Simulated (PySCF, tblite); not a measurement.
**CH5Br2FSi2: geometry, infrared bands and NMR shifts**

What infrared bands and NMR shifts should CH5Br2FSi2 (`F[Si](Br)(Br)C[SiH3]`) show?

Programs: tblite 0.8.0 and PySCF 2.14.0, with density-fitted response routines of our own. Each step states its level of theory. These are calculated values for one molecule in the gas phase, unless marked as measured. Atoms count from 0, in the outputs and in this text.

### Step 1. Starting geometry

11 atoms, charge 0, multiplicity 1; geometry from: force field or distance geometry start.

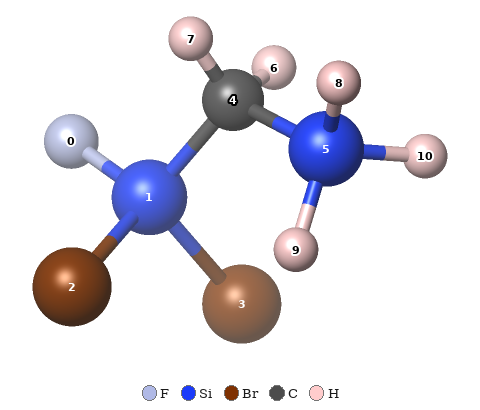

As it starts; fluorine light blue, silicon blue, bromine brown, carbon dark grey, hydrogen pink, atoms numbered.

### Step 2. Geometry optimisation with GFN2-xTB

Job settings and geometry (Å):

```
{"job": {"kind": "relax", "xc": "GFN2-xTB", "basis": "xTB"}, "charge": 0, "multiplicity": 1}
F     -2.546900    -0.223900    -1.515100
Si    -1.517100     0.153800    -0.237600
Br    -1.744400     2.247300     0.502300
Br    -2.079500    -1.202600     1.465100
C      0.213400    -0.265900    -0.772700
Si     1.486800     0.057200     0.530200
H      0.222200    -1.359600    -0.993600
H      0.498500     0.264300    -1.706400
H      2.700800     0.661200    -0.032800
H      0.864400     0.883800     1.565500
H      1.907400    -1.213000     1.169000
```

Command:

```bash
OMP_NUM_THREADS=1 python probes_run.py task.json out
```

One launch serves the whole session: the jobs run in the order shown.

Output:

```text
step      E/eV     max force
  0    -576.27953    1.941
  1    -576.41068    1.014
  2    -576.44977    0.503
  3    -576.46760    0.541
  4    -576.49714    0.388
  5    -576.50705    0.396
  6    -576.52157    0.264
  7    -576.52789    0.226
  8    -576.53592    0.251
  9    -576.54079    0.220
 10    -576.54438    0.158
 11    -576.54668    0.155
 12    -576.54829    0.110
 13    -576.54927    0.085
 14    -576.54998    0.088
 15    -576.55074    0.126
 16    -576.55178    0.126
 17    -576.55311    0.123
 18    -576.55462    0.108
 19    -576.55599    0.103
 20    -576.55695    0.083
 21    -576.55749    0.065
 22    -576.55783    0.057
 23    -576.55819    0.059
 24    -576.55873    0.073
 25    -576.55942    0.081
 26    -576.56005    0.065
 27    -576.56042    0.049
 28    -576.56067    0.060
 29    -576.56108    0.070
 30    -576.56175    0.104
 31    -576.56260    0.115
 32    -576.56329    0.077
 33    -576.56371    0.047
 34    -576.56403    0.057
 35    -576.56447    0.065
 36    -576.56501    0.072
 37    -576.56547    0.047
 38    -576.56582    0.054
 39    -576.56628    0.067
 40    -576.56714    0.112
 41    -576.56852    0.152
 42    -576.57000    0.137
 43    -576.57115    0.085
 44    -576.57222    0.101
 45    -576.57343    0.116
 46    -576.57538    0.149
 47    -576.57831    0.188
 48    -576.57855    0.236
 49    -576.58308    0.126
 50    -576.58445    0.102
 51    -576.58621    0.099
 52    -576.58729    0.104
 53    -576.59009    0.096
 54    -576.59108    0.068
 55    -576.59144    0.040
 56    -576.59163    0.043
 57    -576.59194    0.051
 58    -576.59259    0.056
 59    -576.59326    0.051
 60    -576.59364    0.033
 61    -576.59376    0.018
 62    -576.59382    0.022
 63    -576.59388    0.020
 64    -576.59398    0.032
 65    -576.59415    0.036
 66    -576.59429    0.029
 67    -576.59439    0.024
 68    -576.59447    0.024
 69    -576.59456    0.030
 70    -576.59469    0.031
 71    -576.59483    0.038
 72    -576.59495    0.029
 73    -576.59502    0.023
 74    -576.59509    0.021
 75    -576.59517    0.027
 76    -576.59529    0.045
 77    -576.59547    0.052
 78    -576.59566    0.040
 79    -576.59581    0.034
 80    -576.59588    0.021
 81    -576.59593    0.022
 82    -576.59601    0.025
 83    -576.59616    0.049
 84    -576.59646    0.080
 85    -576.59698    0.100
 86    -576.59760    0.088
 87    -576.59816    0.071
 88    -576.59856    0.067
 89    -576.59894    0.059
 90    -576.59959    0.078
 91    -576.60042    0.094
 92    -576.59756    0.184
 93    -576.60106    0.052
 94    -576.60101    0.082
 95    -576.60147    0.033
 96    -576.60158    0.022
 97    -576.60167    0.020
 98    -576.60173    0.021
 99    -576.60179    0.017
100    -576.60184    0.016
101    -576.60190    0.013
102    -576.60195    0.012
103    -576.60198    0.009
```

Step by step: (not every step is listed)

```csv
step,energy from step 0 (eV),largest force (eV/Å)
0,0.0000,1.9412
1,-0.1311,1.0139
2,-0.1702,0.5034
3,-0.1881,0.5410
4,-0.2176,0.3883
5,-0.2275,0.3956
6,-0.2420,0.2637
7,-0.2484,0.2264
8,-0.2564,0.2507
17,-0.2736,0.1233
26,-0.2805,0.0646
35,-0.2849,0.0646
44,-0.2927,0.1005
53,-0.3106,0.0958
62,-0.3143,0.0216
71,-0.3153,0.0382
80,-0.3163,0.0215
89,-0.3194,0.0594
98,-0.3222,0.0215
99,-0.3223,0.0167
100,-0.3223,0.0156
101,-0.3224,0.0132
102,-0.3224,0.0117
103,-0.3225,0.0088
```

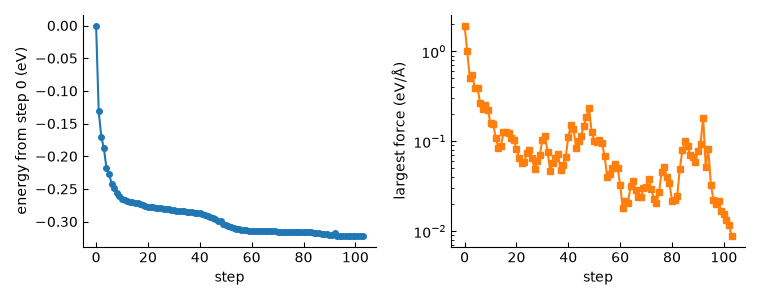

Energy and largest force along the relaxation.

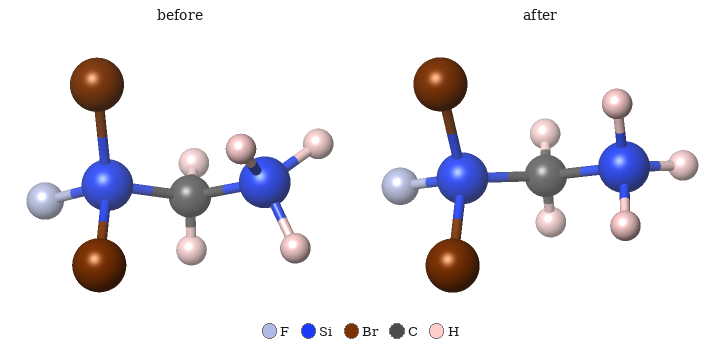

Before and after, at one scale.

Close pairs (by a distance rule), those that changed most:

```
   bond  before (Å)  after (Å)  change (Å)
 F0–Si1       1.684      1.604      -0.080
 C4–Si5       1.850      1.916      +0.066
Si1–Br3       2.248      2.200      -0.048
Si1–Br2       2.232      2.201      -0.031
  C4–H6       1.116      1.090      -0.025
Si5–H10       1.483      1.462      -0.021
  C4–H7       1.111      1.090      -0.021
 Si1–C4       1.859      1.872      +0.012
```

The next job starts from the end point, and lists it.

### Step 3. Infrared spectrum with GFN2-xTB

Job settings and geometry (Å):

```
{"job": {"kind": "ir", "xc": "GFN2-xTB", "basis": "xTB"}, "charge": 0, "multiplicity": 1}
F     -2.561069    -0.208275    -1.410674
Si    -1.530545     0.003247    -0.200367
Br    -2.006628     1.996126     0.602846
Br    -2.094658    -1.519430     1.284356
C      0.241930    -0.153125    -0.780711
Si     1.564694     0.070936     0.587212
H      0.371814    -1.133380    -1.240246
H      0.417256     0.581151    -1.567420
H      2.863624    -0.072647    -0.063458
H      1.394844     1.402841     1.167246
H      1.344162    -0.964772     1.595252
```

Output:

```text
mode    cm-1     km/mol
  1      32.7      0.04
  2      77.4      3.90
  3      97.3      0.78
  4     101.5      6.98
  5     140.4      1.83
  6     181.4     44.60
  7     182.1     37.14
  8     232.0     15.90
  9     352.0     24.90
 10     477.1     48.12
 11     507.4      1.17
 12     534.7     12.77
 13     692.5     94.77
 14     705.9    182.39
 15     766.8    175.10
 16     775.9    175.04
 17     789.7    407.56
 18     814.0    221.88
 19     863.4    139.64
 20    1007.6     13.09
 21    1133.6    117.47
 22    1438.4      3.92
 23    2287.2    157.64
 24    2292.6    233.12
 25    2309.2    428.69
 26    2969.4     29.09
 27    2980.7      1.43
```

Which atoms move in the most intense modes:

| cm⁻¹ | km/mol | atoms |
| --- | --- | --- |
| 706 | 182.4 | C4 30 %, H7 23 %, H6 23 % |
| 767 | 175.1 | H8 55 %, H10 24 %, H9 15 % |
| 776 | 175.0 | H9 50 %, H10 42 % |
| 790 | 407.6 | H9 27 %, H8 26 %, H10 25 %, Si5 13 % |
| 814 | 221.9 | F0 38 %, Si1 30 %, C4 17 % |
| 2287 | 157.6 | H9 92 % |
| 2293 | 233.1 | H10 91 % |
| 2309 | 428.7 | H8 93 % |

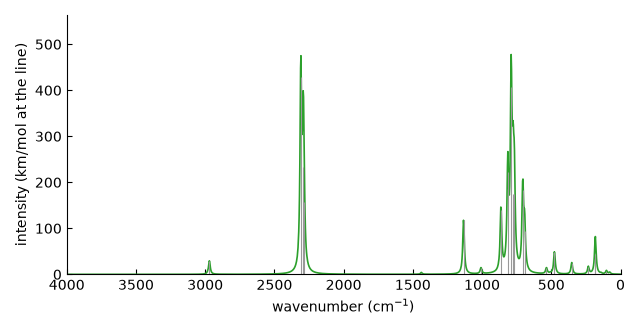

The infrared spectrum from these modes, unscaled. Lines are broadened to a width of 14 cm⁻¹ (Lorentzian).

### Step 4. Nuclear shieldings: PBE0/pcSseg-1

Same as in step 3 but for these lines:

```diff
@@ -1,2 +1,2 @@
-{"job": {"kind": "ir", "xc": "GFN2-xTB", "basis": "xTB"}, "charge": 0, "multiplicity": 1}
+{"job": {"kind": "nmr", "xc": "PBE0", "basis": "pcSseg-1"}, "charge": 0, "multiplicity": 1}
 F     -2.561069    -0.208275    -1.410674
```

With the program's defaults for keys left out, this is: GIAO PBE0/pcSseg-1 NMR shielding, non-relativistic, gas phase.

Output:

```text
coarse grid: 50328 points
cycle   1  E = -5866.7723878509  dE = -1.954e+00  |g| = 1.130e+00  |ddm| = 3.357e+00
cycle   2  E = -5866.7113466782  dE =  6.104e-02  |g| = 1.017e+00  |ddm| = 1.144e+00
cycle   3  E = -5866.8451585777  dE = -1.338e-01  |g| = 3.290e-01  |ddm| = 8.588e-01
cycle   4  E = -5866.8606547191  dE = -1.550e-02  |g| = 5.432e-02  |ddm| = 2.041e-01
cycle   5  E = -5866.8610107865  dE = -3.561e-04  |g| = 1.617e-02  |ddm| = 4.883e-02
cycle   6  E = -5866.8610765911  dE = -6.580e-05  |g| = 2.699e-03  |ddm| = 1.644e-02
cycle   7  E = -5866.8610778693  dE = -1.278e-06  |g| = 7.206e-04  |ddm| = 2.773e-03
final grid: 99672 points
cycle   8  E = -5866.8610501101  dE = -5.417e-09  |g| = 8.226e-04  |ddm| = 1.854e-03
cycle   9  E = -5866.8610499928  dE =  1.173e-07  |g| = 1.030e-03  |ddm| = 1.887e-03
cycle  10  E = -5866.8610502789  dE = -2.861e-07  |g| = 1.294e-04  |ddm| = 1.135e-03
cycle  11  E = -5866.8610502812  dE = -2.292e-09  |g| = 7.847e-06  |ddm| = 1.181e-04
cycle  12  E = -5866.8610502812  dE = -2.001e-11  |g| = 1.779e-06  |ddm| = 1.247e-05
converged SCF energy = -5866.8610502812

GIAO shielding tensors (ppm)
atom      isotropic    diamagn.    paramagn.     s11        s22        s33       span
  0 F      267.362     465.924    -198.562    223.927    261.473    316.685     92.758
  1 Si     311.567     874.215    -562.647    289.402    298.313    346.987     57.584
  2 Br    2393.879    3125.239    -731.359   2105.421   2256.049   2820.168    714.747
  3 Br    2393.589    3125.254    -731.666   2104.661   2257.420   2818.684    714.023
  4 C      179.530     261.233     -81.703    165.011    171.711    201.868     36.857
  5 Si     424.285     880.045    -455.760    406.515    410.909    455.430     48.916
  6 H       30.993      31.767      -0.774     25.981     28.544     38.455     12.474
  7 H       30.992      31.762      -0.770     25.962     28.552     38.463     12.501
  8 H       27.675      28.774      -1.098     23.799     24.926     34.301     10.503
  9 H       27.600      29.380      -1.780     23.051     28.040     31.709      8.658
 10 H       27.602      29.392      -1.790     23.048     28.006     31.752      8.703
```

It took 36 s on 1 thread of Arm Neoverse V1, shared host; peak memory 0.79 GiB.

The references, computed at this level on geometries of the same kind, shield at (ppm): ¹H TMS 31.72, ¹³C TMS 186.9, ²⁹Si TMS 349.2, ¹⁹F CFCl3 170.9, ⁷⁹Br HBr 2622. Their shielding less the atom's gives the shift. The references are single molecules in the gas phase, so shifts against H2O, NH3, PH3, H3PO4 or CFCl3 are not on the usual liquid scales and can be off by tens of ppm. Atoms listed in one row are averaged.

```
      atoms                            environment  σ (ppm)  δ (ppm)  δ scaled to CDCl3
         C4                 sp3 CH2 bonded to 2 Si    179.5      7.4                5.3
H8, H9, H10      hydrogen on a silicon bonded to C    27.63     4.09                  –
     H6, H7  hydrogen on an sp3 CH2 bonded to 2 Si    30.99     0.72               0.79
         F0                  fluorine bonded to Si    267.4    -96.4                  –
        Si1           silicon bonded to C, 2 Br, F    311.6     37.6                  –
        Si5               silicon bonded to C, 3 H    424.3    -75.1                  –
   Br2, Br3                   bromine bonded to Si     2394      228                  –
```

The scaled column applies a straight-line fit of computed shieldings to shifts measured in CDCl3, with any fitted terms for Cl, Br or S neighbours, and one for carbons that bear F (root-mean-square error 0.16 ppm for H, 1.9 ppm for C).

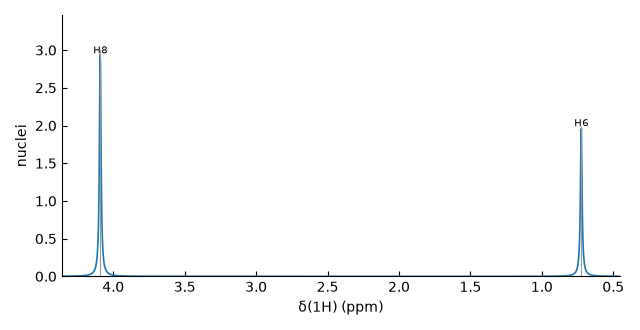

¹H lines at the computed shifts, without couplings. Lines are broadened to a width of 0.01 ppm (Lorentzian).

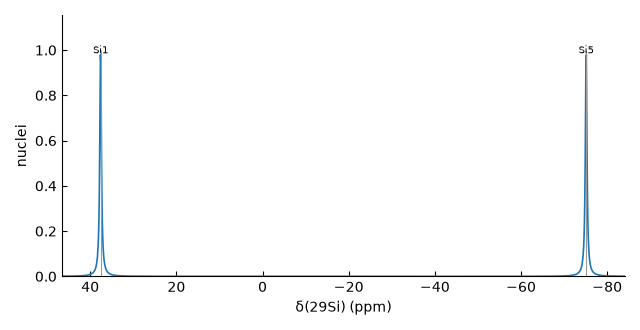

²⁹Si lines at the computed shifts, without couplings. Lines are broadened to a width of 0.45 ppm (Lorentzian).

Charges from the same density, by scheme (e):

| atoms | Mulliken | IAO | Hirshfeld | ESP fit |
| --- | --- | --- | --- | --- |
| F0 | -0.38 | -0.52 | -0.20 | -0.15 |
| Si1 | 1.26 | 1.18 | 0.40 | 0.15 |
| Br2, Br3 | -0.34 | -0.23 | -0.08 | -0.04 |
| C4 | -0.87 | -0.85 | -0.25 | -0.44 |
| Si5 | 0.47 | 0.61 | 0.32 | 0.36 |

ESP fit charges:

| atom | value (e) |
| --- | --- |
| F0 | -0.15 |
| Si1 | 0.15 |
| Br2 | -0.04 |
| Br3 | -0.04 |
| C4 | -0.44 |
| Si5 | 0.36 |
| H6 | 0.20 |
| H7 | 0.20 |
| H8 | -0.08 |
| H9 | -0.07 |
| H10 | -0.07 |

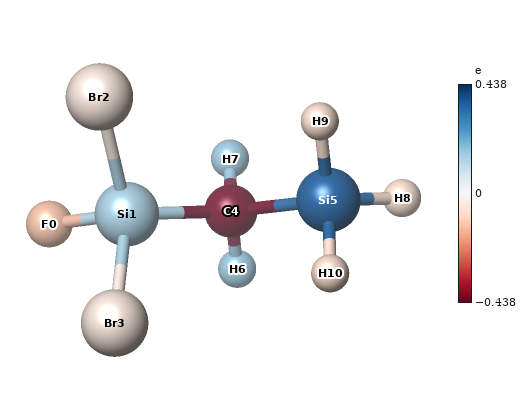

ESP fit charges, as colours on the atoms.

Mayer bond orders: F0–Si1 0.98, Si1–Br2 0.95, Si1–Br3 0.95, Si1–C4 0.95, C4–Si5 0.88.

### Step 5. Outcome

```
                                                                quantity                  value
                               strongest single infrared mode (GFN2-xTB)  2309 cm⁻¹, 429 km/mol
                                            zero-point energy (GFN2-xTB)          35.4 kcal/mol
                                  ¹³C shifts against TMS (PBE0/pcSseg-1)                7.4 ppm
  ¹H shifts against TMS (PBE0/pcSseg-1, means over atoms taken as alike)         4.09, 0.72 ppm
                                ¹⁹F shifts against CFCl3 (PBE0/pcSseg-1)              -96.4 ppm
                                 ²⁹Si shifts against TMS (PBE0/pcSseg-1)        37.6, -75.1 ppm
⁷⁹Br shifts against HBr (PBE0/pcSseg-1, means over atoms taken as alike)                228 ppm
```

**Reading.** Relaxing lowered the energy by 0.322 eV in 103 steps; the close pair that moved most is F0–Si1, from 1.684 to 1.604 Å. No mode is imaginary among the 27: a minimum at this level. The strongest single mode, at 2309 cm⁻¹, moves mainly H8. GFN2-xTB is a fitted tight-binding method: band positions and strengths are rough. Its intensities can rank the bands wrongly. At PBE0/pcSseg-1: Shielding is most anisotropic at Br2, Br3 (span 714 ppm, paramagnetic term -732 ppm). Spin-orbit coupling is left out, which matters for shieldings and couplings at and beside the heavy atoms.
